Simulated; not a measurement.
# interstitial Li in Si: molecular dynamics, part 2 of 3

The plan is to see whether the interstitial stays in its void or moves on. The start is relaxed first. Runs: 200 steps of 1 fs at constant energy, with velocities drawn for 3000 K; 110 steps of 4.5 fs under a Langevin thermostat at 2100 K. The host cell (diamond) has 16 atoms; the extra atom is the last.

DFT PBEsol, plane waves, PAW, scalar-relativistic, collinear spin. The steps go on from the part before.

**6. Frames and traces**

The trajectory, every 8 steps (energies from step 0); msd is the mean square displacement from the start, the centre of mass held:

```
time (fs)  T (K)  potential energy change (meV/atom)  total energy change (meV/atom)  msd Si (Å²)  msd Li (Å²)
      0.0   3000                                 0.0                            0.00        0.000        0.000
      8.0   2223                                94.7                            0.18        0.015        0.034
     16.0   1249                               213.4                            0.40        0.046        0.064
     24.0   1467                               186.7                            0.22        0.075        0.075
     32.0   1823                               143.4                            0.15        0.103        0.199
     40.0   1623                               167.7                            0.18        0.137        0.448
     48.0   1163                               223.7                            0.30        0.175        0.621
     56.0   1126                               228.2                            0.19        0.211        0.522
     64.0   1051                               237.3                            0.26        0.240        0.382
     72.0   1070                               235.0                            0.21        0.261        0.267
     80.0   1014                               241.8                            0.25        0.276        0.198
     88.0   1023                               240.7                            0.26        0.284        0.223
     96.0   1194                               219.9                            0.24        0.284        0.337
    104.0   1298                               207.2                            0.19        0.281        0.478
    112.0   1147                               225.7                            0.28        0.276        0.507
    120.0   1223                               216.4                            0.21        0.268        0.384
    128.0   1252                               212.9                            0.26        0.258        0.217
    136.0   1362                               199.5                            0.24        0.245        0.097
    144.0   1463                               187.2                            0.24        0.231        0.046
    152.0   1499                               182.8                            0.24        0.219        0.044
    160.0   1454                               188.3                            0.21        0.209        0.070
    168.0   1190                               220.5                            0.29        0.200        0.115
    176.0   1215                               217.4                            0.28        0.188        0.143
    184.0   1512                               181.2                            0.23        0.174        0.122
    192.0   1632                               166.7                            0.19        0.162        0.060
    200.0   1380                               197.4                            0.27        0.155        0.009
```

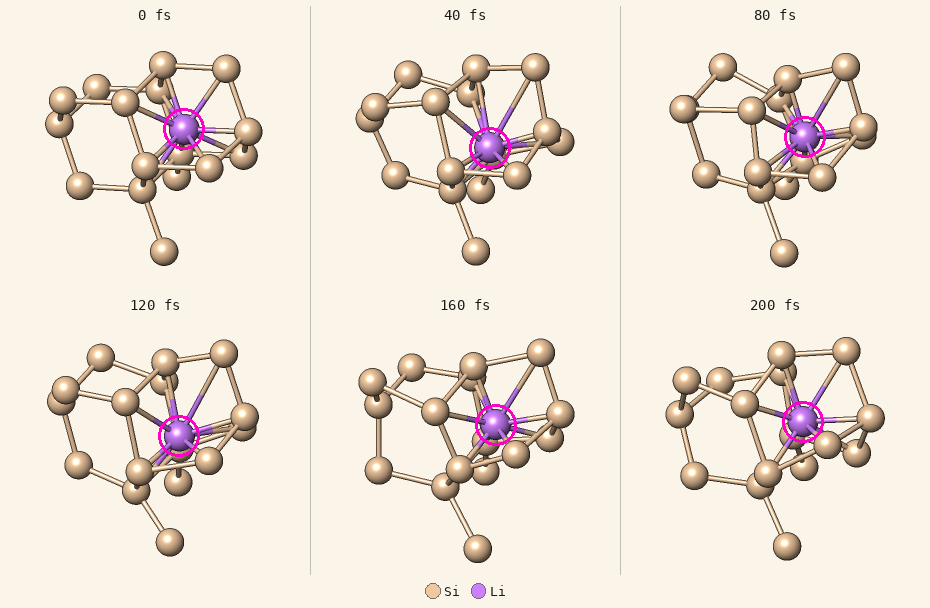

Six frames of the run, seen slightly off an axis. Each atom of the cell is drawn once, at one copy chosen for all pictures, so bonds across the cell's faces may be missing. Atoms are followed across the cell's faces. Sticks are the contacts of the first frame, kept unless stretched by 40 %.

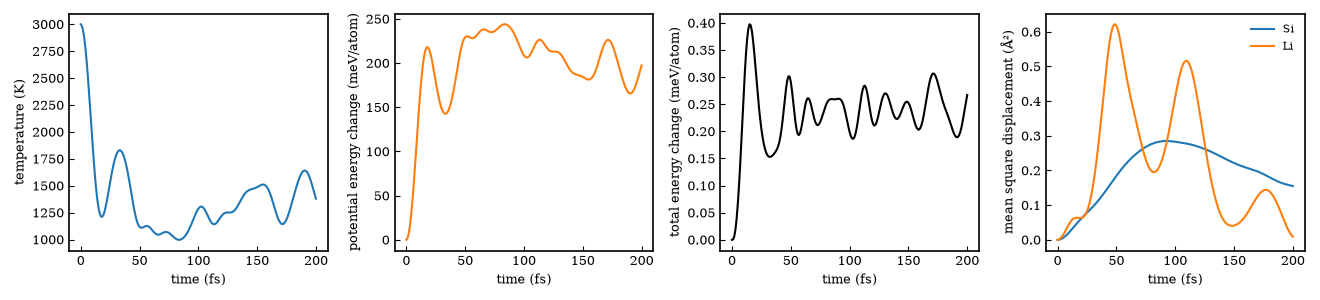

Traces against time; each panel has its own scale.

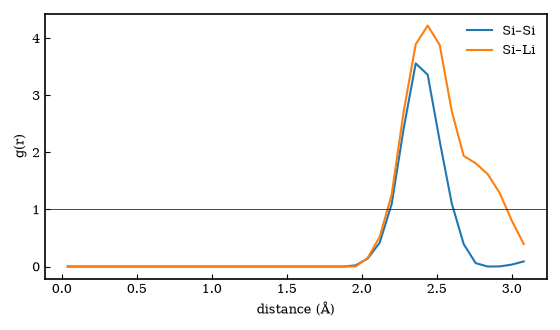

Pair distribution functions over the second half of the run, in bins of 0.08 Å, lightly smoothed, out to 3.1 Å.

First peaks of g(r) that rise above 1 (not always the tallest), and, where a minimum follows, the mean number of second-named atoms round a first-named one up to the next minimum:

```
 pair  peak (Å)  height  minimum (Å)  neighbours
Si–Si      2.36     3.6         2.84         4.0
Si–Li      2.44     4.2            -           -
```

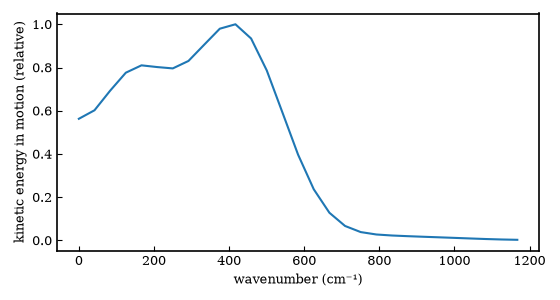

Power spectrum of the mass-weighted velocities; a run of 200 fs resolves no finer than about 330 cm⁻¹.

Maxima of the velocity power spectrum (cm⁻¹, relative height; resolution about 330 cm⁻¹): 420 (100).

**7. Snapshots as a file**

Positions (Å) and forces (eV/Å):

```xyz
17
Lattice="0.000 5.430 5.430 5.430 0.000 5.430 5.430 5.430 0.000" Properties=species:S:1:pos:R:3:forces:R:3 pbc="T T T" time_fs=33.0 T=1830 dE=2.4232
Si    0.171    0.125    0.135   -1.842   -1.045   -0.288
Si    1.463    1.419    1.475   -0.517    0.118    0.130
Si    2.570    2.727    0.042    1.657   -0.165   -1.101
Si    3.849    4.210    1.499    0.497    0.090   -0.052
Si    2.858    0.067    2.621    0.730   -0.501    0.682
Si    3.987    1.339    4.268    0.136   -0.163    0.566
Si    5.235    2.649    2.872   -0.492    0.705   -1.177
Si    7.044    3.793    3.669   -0.142    0.665    0.670
Si   -0.002    2.654    2.732   -0.943    0.136    0.589
Si    1.343    4.020    4.176   -0.900   -0.945    1.189
Si    2.198    5.321    2.666    1.311    1.862   -1.246
Si    3.932    6.471    3.825    0.713    0.800    1.323
Si    2.833    2.942    5.626   -0.044   -0.540   -0.153
Si    4.407    4.303    6.759    0.184   -0.640   -0.261
Si    5.848    5.248    5.120   -1.432    1.171   -0.015
Si    6.631    6.986    6.720    1.128   -1.353    0.218
Li    5.019    8.173    5.675   -0.043   -0.196   -1.075
17
Lattice="0.000 5.430 5.430 5.430 0.000 5.430 5.430 5.430 0.000" Properties=species:S:1:pos:R:3:forces:R:3 pbc="T T T" time_fs=67.0 T=1047 dE=4.0427
Si   -0.103   -0.042    0.359    2.129    1.052   -0.950
Si    1.400    1.434    1.617    0.463   -0.377   -0.726
Si    2.753    2.647   -0.157   -1.164    0.043    0.845
Si    3.815    4.271    1.467   -1.778   -1.109   -0.358
Si    3.180    0.058    2.649   -0.918    0.565   -0.087
Si    3.909    1.347    4.540    0.871   -0.171   -1.559
Si    4.971    2.728    2.649    1.429   -1.035    1.067
Si    7.116    3.784    3.426   -0.460    0.090    0.616
Si   -0.234    2.661    2.917    1.231   -0.086   -0.822
Si    1.221    3.846    4.368    0.188    1.761   -0.161
Si    2.126    5.479    2.555    0.560   -1.139    1.671
Si    3.966    6.427    3.988   -1.944   -0.112   -1.296
Si    2.911    2.994    5.806   -0.056    0.549   -0.245
Si    4.797    4.332    6.692   -1.031   -0.119    0.359
Si    5.850    5.429    4.810    0.693   -0.847    0.604
Si    6.662    7.012    6.566    1.678   -0.693    1.720
Li    5.125    7.634    5.478   -1.889    1.629   -0.677
17
Lattice="0.000 5.430 5.430 5.430 0.000 5.430 5.430 5.430 0.000" Properties=species:S:1:pos:R:3:forces:R:3 pbc="T T T" time_fs=100.0 T=1286 dE=3.5483
Si    0.050   -0.043    0.472   -2.553    0.408   -0.503
Si    1.437    1.399    1.529    0.493   -0.512    1.307
Si    2.349    2.560   -0.188    0.286    0.132   -0.613
Si    3.505    4.045    1.297    0.917    0.340    1.146
Si    3.299    0.159    2.596   -1.555   -0.518   -0.010
Si    4.047    1.444    4.377    0.498   -0.211    1.104
Si    5.096    2.592    2.674    0.411    0.411   -1.279
Si    6.981    3.773    3.426    0.352    1.084   -0.111
Si   -0.083    2.630    2.845    0.156   -0.077    0.527
Si    1.213    4.088    4.500    0.607   -1.042   -0.808
Si    2.222    5.309    2.840   -1.085   -0.492   -2.040
Si    3.691    6.439    3.949    2.631    1.608    0.900
Si    2.954    3.147    5.859    0.059   -0.690   -0.984
Si    4.824    4.322    6.716   -0.156    0.400   -0.286
Si    5.905    5.498    4.726   -0.751    0.207    1.256
Si    6.936    6.930    6.651   -1.259   -0.511    0.400
Li    4.773    8.092    5.414    0.946   -0.537   -0.005
17
Lattice="0.000 5.430 5.430 5.430 0.000 5.430 5.430 5.430 0.000" Properties=species:S:1:pos:R:3:forces:R:3 pbc="T T T" time_fs=133.0 T=1303 dE=3.5141
Si   -0.320    0.083    0.435    0.981   -1.686    0.967
Si    1.489    1.238    1.654   -1.577    0.376   -1.334
Si    2.085    2.531   -0.283    1.365   -0.023    0.026
Si    3.409    3.801    1.368    1.857   -1.059   -1.590
Si    3.076    0.039    2.599    2.174    0.421    1.149
Si    4.322    1.559    4.400   -0.958    0.127   -2.155
Si    5.339    2.549    2.470   -0.940    1.207    1.364
Si    6.891    4.117    3.428   -1.022   -0.445    1.142
Si    0.132    2.639    2.858   -0.300    1.125    0.429
Si    1.256    4.072    4.598   -0.205    0.987   -1.565
Si    2.314    5.137    2.653   -0.479    1.967    2.622
Si    3.955    6.737    3.977   -1.389   -1.004   -1.083
Si    3.022    3.041    5.636    0.085   -0.657    0.787
Si    4.732    4.383    6.713   -0.754   -1.213    0.725
Si    5.772    5.578    5.033   -0.189   -0.359   -0.832
Si    6.866    6.826    6.700    1.829   -0.280   -0.326
Li    5.121    7.952    5.537   -0.478    0.517   -0.325
17
Lattice="0.000 5.430 5.430 5.430 0.000 5.430 5.430 5.430 0.000" Properties=species:S:1:pos:R:3:forces:R:3 pbc="T T T" time_fs=167.0 T=1218 dE=3.6894
Si   -0.492   -0.168    0.468    0.926    1.135   -1.273
Si    1.199    1.150    1.520    1.152    0.489    0.388
Si    2.250    2.497   -0.420   -0.365   -0.190    0.582
Si    3.629    3.535    1.268   -1.731    1.377    1.514
Si    3.235    0.041    2.923   -3.041   -1.387   -2.061
Si    4.335    1.527    3.999    0.887    0.755    2.377
Si    5.478    2.820    2.474    0.858   -0.614   -0.192
Si    6.640    4.378    3.748    1.833   -0.879   -0.463
Si    0.231    2.902    2.927   -0.015   -1.530   -0.820
Si    1.264    4.256    4.521    1.089    0.104    0.151
Si    2.608    5.367    2.843   -1.541   -2.334   -1.894
Si    3.919    6.801    3.728    1.834    1.573    1.386
Si    3.033    2.761    5.564    0.045    1.172   -1.219
Si    4.439    4.114    6.863   -0.267    0.769   -0.446
Si    5.475    5.556    5.234   -0.677    0.133    0.874
Si    7.083    6.796    6.613   -1.340   -0.815    1.260
Li    5.168    7.914    5.399    0.353    0.241   -0.163
17
Lattice="0.000 5.430 5.430 5.430 0.000 5.430 5.430 5.430 0.000" Properties=species:S:1:pos:R:3:forces:R:3 pbc="T T T" time_fs=200.0 T=1380 dE=3.3552
Si   -0.340   -0.131    0.170    0.006    0.089    1.108
Si    1.272    1.169    1.431   -0.406    0.160   -0.995
Si    2.353    2.432   -0.329    0.308    0.493    0.588
Si    3.513    3.655    1.479    2.775   -2.589   -2.638
Si    2.715   -0.003    2.742    1.827    0.885    0.658
Si    4.466    1.464    4.069   -1.131    0.089   -1.649
Si    5.770    2.924    2.472   -1.399   -0.416    1.071
Si    6.741    4.322    4.116   -1.162   -0.534    0.613
Si    0.348    2.843    2.754   -0.212    0.974    0.231
Si    1.531    4.465    4.500   -0.258   -0.852   -1.053
Si    2.812    5.157    2.706   -1.470    4.210    1.852
Si    4.093    6.988    3.720   -0.793   -1.726    0.451
Si    2.936    2.791    5.259   -0.322   -1.024    1.136
Si    4.049    3.978    6.931    0.381   -0.051    0.008
Si    5.089    5.517    5.511    1.410    0.459   -0.675
Si    6.946    6.711    6.738    0.284   -0.272   -0.703
Li    5.318    8.132    5.414    0.161    0.104   -0.001
```

Reading of run 1. The temperature starts at 3000 K and averages 1356 K in the second half, where it ranges from 1142 to 1640 K. About half is expected from a start at a minimum: kinetic energy passes into potential energy until both shares match. The total energy strays from its start by at most 0.40 meV/atom, 0.2 % of the mean kinetic energy, which is good for a step of 1 fs. The farthest move is 0.86 Å against a mean nearest distance of 2.3 Å: a large displacement, and the run is too short to tell whether atoms leave their places. The interstitial Li17 strays up to 0.80 Å from where this run began and ends 0.10 Å from it (the host's drift taken out), so it has kept its site.

**8. Run 2**

110 steps of 4.5 fs under a Langevin thermostat at 2100 K, starting from the last frame of an earlier run, with new velocities.

Contents of input.yaml:

```yaml
crystal:
  lattice:
    - [0.0, 5.43, 5.43]
    - [5.43, 0.0, 5.43]
    - [5.43, 5.43, 0.0]
  atoms:
    - { symbol: Si, position: [0.03489234, -0.00360607, -0.05908335] }
    - { symbol: Si, position: [0.12221455, 0.14128561, 0.09302889] }
    - { symbol: Si, position: [-0.02299873, -0.03749927, 0.4708206] }
    - { symbol: Si, position: [0.149363, 0.12307801, 0.52383597] }
    - { symbol: Si, position: [0.00217906, 0.50284475, -0.00281428] }
    - { symbol: Si, position: [0.09823923, 0.65115752, 0.17127348] }
    - { symbol: Si, position: [-0.03440414, 0.4896601, 0.57293128] }
    - { symbol: Si, position: [0.15630464, 0.60177244, 0.63970533] }
    - { symbol: Si, position: [0.48335222, 0.02384377, 0.04016907] }
    - { symbol: Si, position: [0.68451365, 0.14412106, 0.13782486] }
    - { symbol: Si, position: [0.46519746, 0.03321452, 0.4845794] }
    - { symbol: Si, position: [0.60918028, 0.0759498, 0.67779351] }
    - { symbol: Si, position: [0.47088859, 0.49755105, 0.04314683] }
    - { symbol: Si, position: [0.63167856, 0.6446553, 0.10093595] }
    - { symbol: Si, position: [0.54686958, 0.46801086, 0.46914051] }
    - { symbol: Si, position: [0.59879325, 0.64212841, 0.63712219] }
    - { symbol: Li, position: [0.7576025, 0.23938795, 0.74005014], spin: 1.0 }
magnetization:
  spin_polarized: true
basis:
  ecutwfc: 420.0
kpoints:
  mp_grid: { grid: [2, 2, 2] }
hamiltonian:
  xc: pbesol
  pseudopotentials: { kind: paw, paw: { folder: soft_1 } }
scf:
  occupations: { method: fermi_dirac, width: 0.05 }
  lower_state_search: "off"
  max_iter: 54
md:
  timestep: 4.5
  n_steps: 110
  ensemble: nvt_langevin
  temperature: 2100.0
  initial_velocities: maxwell_boltzmann
  seed: 849191
  friction: 0.01
```

Command:

```sh
> dft run input.yaml --threads 1 --pin off --max-ram 3072MiB --backend cpu --events-out ev --progress --plain --runs-dir out
```

Standard output, cut to the lines that bear on the results:

```text
Warning: md: disabling space-group detection — thermal motion breaks the input geometry's symmetry, so no spatial operation reduces the k-mesh or symmetrises the density; time reversal is kept, so that k and −k are solved as one point where they differ and the mesh holds both, and exact [...]
Warning: <dir> the record states the generating functional pbe (its physics header spells it `PBE`), which answers neither for hamiltonian.xc's functional nor for the pbesol family's — results may be inconsistent (PPs are generated against a specific XC)
[...]
Warning: RAYON_NUM_THREADS=1 ignored (pool sized by the plan → 1); use --threads N
[...]
Pseudopotentials: kind: paw
Pseudopotential: Si, paw, valence charge 4, recommended cutoff 420 eV (normal), <dir>
Pseudopotential: Li, paw, valence charge 3, recommended cutoff 420 eV (normal), <dir>
[...]
WARN: the starting moments were not kept: the SCF closed with an absolute magnetisation of 3.8e-5 μB, where they sum to 1 μB in size (1 site). That is at most 0.1 of that sum. Measured as dr2_m measures the in/out step, that magnetisation stands 3.0e-11 eV from none, at or under the [...]
md step     0: t =     0.00 fs  T =  1976.5 K  F+E_penalty+E_count = -10141.92040970 eV  E_kin = 4.343136 eV  (14 SCF iters)
[...]
Starting moments: Σ|m| = 1 μB on 1 of 17 sites; this step starts from the density that it was given
[...]
SCF iter   1: F=—  HF=-10141.406721 eV  |F-HF|=—  |Δ(HF+E_count)|=         —  Δρ=5.13e-3 (↑4.80e-3 ↓5.13e-3)  dr2=1.06e-1  dr2_m=5.55e-2  M=0.000 μB ∫|m|=0.027 μB  β_m=0.30  ethr=1.54e-4  ⟨swp⟩=4.2  Hψ=4343  notcnv=0  defer=3
[...]
spin=Collinear: Kerker preconditioning applied to the charge; magnetization (m = ρ↑ − ρ↓) channel mixes plain (no charge-response kernel on spin).
```

**9. The output, continued: dynamics from the last frame of the run before**

Output, continued, cut to the lines that bear on the results:

```text
SCF iter   2: F=—  HF=-10141.490200 eV  |F-HF|=—  |Δ(HF+E_count)|=   8.35e-2  Δρ=3.82e-3 (↑3.58e-3 ↓3.82e-3)  dr2=5.80e-2  dr2_m=3.09e-2  M=0.000 μB ∫|m|=0.020 μB  β_m=0.65  ethr=1.54e-4  ⟨swp⟩=2.2  Hψ=888  notcnv=0
[...]
md step     1: t =     4.50 fs  T =  1722.7 K  F+E_penalty+E_count = -10141.60237191 eV  E_kin = 3.785500 eV  (8 SCF iters)
[...]
  atom   3  Si     1.10171142    -1.17251406     1.33481571
  atom   4  Si     0.76907495    -0.75385803     0.61008399
  atom   5  Si     0.54350515     0.63767959    -0.44631465
  atom   6  Si    -0.05353488     0.70838661    -2.86169730
  atom   7  Si    -1.22803389    -0.37971903    -0.85833690
  atom   8  Si     0.51319847     0.18282690    -0.11650496
[...]
--- MD trajectory: 110 steps, t = 0.0 → 495.0 fs ---
  final state: T = 1492.4 K   F+E_penalty+E_count = -10138.14114778 eV   E_kin = 3.279470 eV
```

Wall time 35 min (1 thread of Arm Neoverse V1, shared host); peak memory 0.71 GiB.

**10. What the atoms did**

One step in 8; energies are changes from step 0; msd is the mean square displacement from the start, the centre of mass held:

```
time (fs)  T (K)  potential energy change (meV/atom)  msd Li (Å²)  msd Si (Å²)
      0.0   1976                                 0.0        0.000        0.000
     36.0   1173                               100.3        0.173        0.123
     72.0   1670                                37.2        0.179        0.173
    108.0   2097                                44.6        0.428        0.242
    144.0   1933                                85.8        0.027        0.366
    180.0   1569                               199.1        0.432        0.435
    216.0   2421                               150.7        0.121        0.451
    252.0   1654                               172.6        0.957        0.564
    288.0   1651                               182.2        1.422        0.560
    324.0   1556                               216.8        1.238        0.638
    360.0   2329                               133.6        0.333        0.718
    396.0   2005                               153.4        0.707        0.870
    432.0   2477                               181.5        3.322        1.076
    468.0   2014                               191.0        5.854        1.396
    495.0   1492                               222.3        3.295        1.500
```

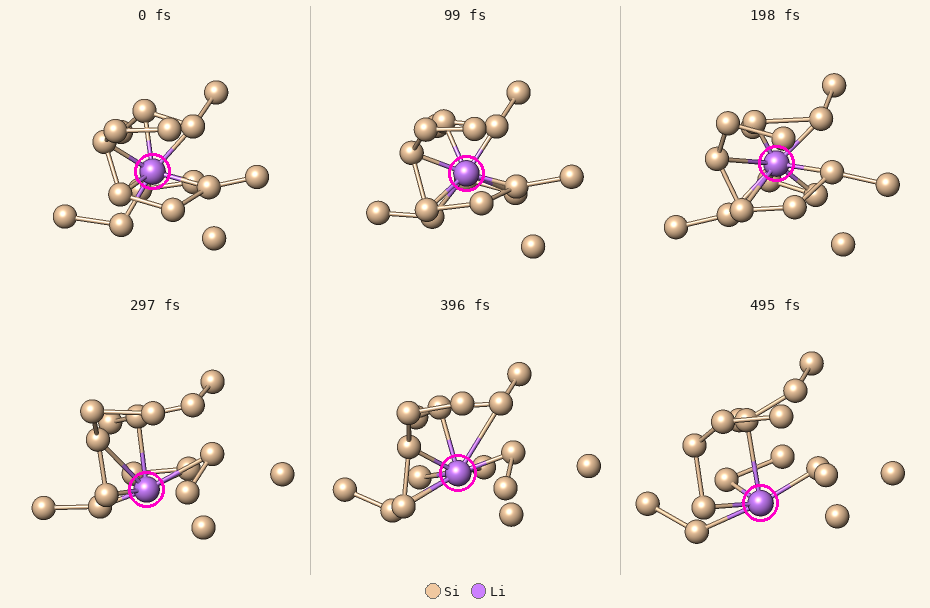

The system at six times, viewed slightly off an axis. Each atom of the cell is drawn once, at one copy chosen for all pictures, so bonds across the cell's faces may be missing. Atoms are followed across the cell's faces. Sticks are the contacts of the first frame, kept unless stretched by 40 %.

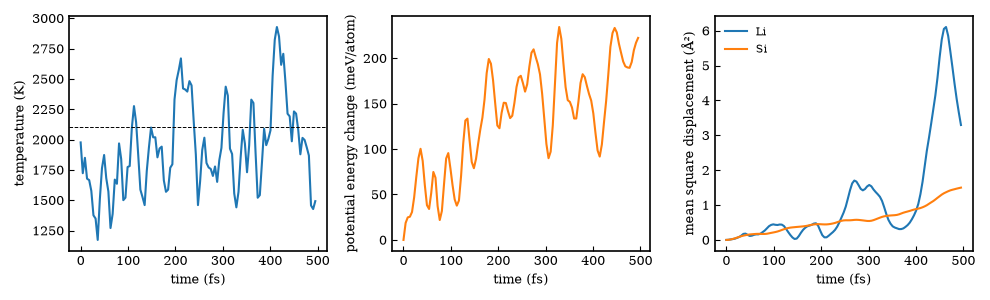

Traces against time; each panel has its own scale. The dashed line is the set temperature.

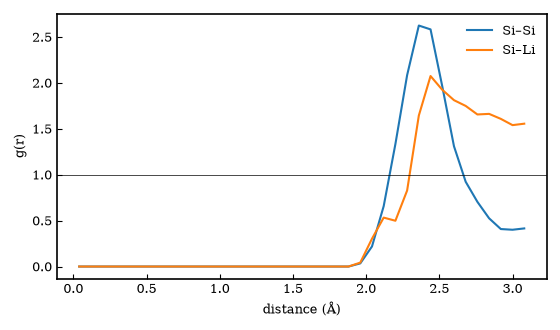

Pair distribution functions over the second half of the run, in bins of 0.08 Å, lightly smoothed, out to 3.1 Å.

First peaks of g(r) that rise above 1 (not always the tallest), and, where a minimum follows, the mean number of second-named atoms round a first-named one up to the next minimum:

```
 pair  peak (Å)  height  minimum (Å)  neighbours
Si–Si      2.36     2.6            -           -
Si–Li      2.44     2.1            -           -
```

(Part 2 of 3 ends here.)
